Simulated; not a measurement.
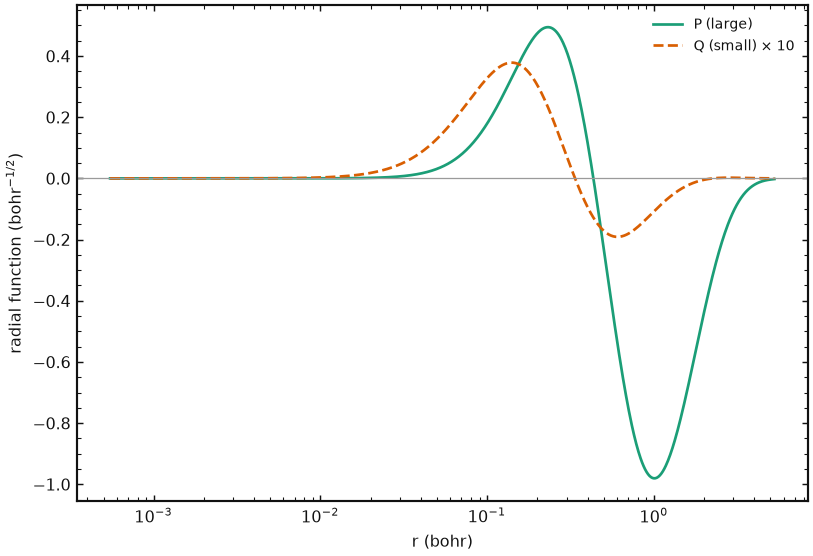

System: the uranium ion U⁶⁺, configuration [Xe] 4f14 5d10 5f1 6s2 6p5 (5f5/2: 1, 6p1/2: 2, 6p3/2: 3). Computed with the in-house radial solver: Dirac Kohn-Sham, relativistic LDA (MacDonald-Vosko exchange, VWN5 correlation), spin-unpolarised, spherical densities, finite nucleus.

```
Z 92
configuration [Hg] 5f1 5f0 6p2 6p3
relativity Dirac
functional lda_x_rel,vwn5
spin unpolarised
j_filling energy
nucleus finite rms 5.8571 fm
c 137.035999084
```

The plot shows the large and small radial components of one occupied spinor.

### Which spinor (n, l, j) is it?

It is 5f5/2. The spinor has κ = 3: the large component has l = 3 and 1 radial node (r = 0.434 bohr), the small one has l = 2. The small component carries 0.038 % of the norm; ⟨r⟩ = 1.22 bohr and the eigenvalue is −69.9 eV. The nodes of P give n − l − 1 and its extent picks the shell; Q has as many nodes as P for κ < 0 and one more for κ > 0.

Cost: the run behind this took 0.19 s on one thread (processor not recorded).
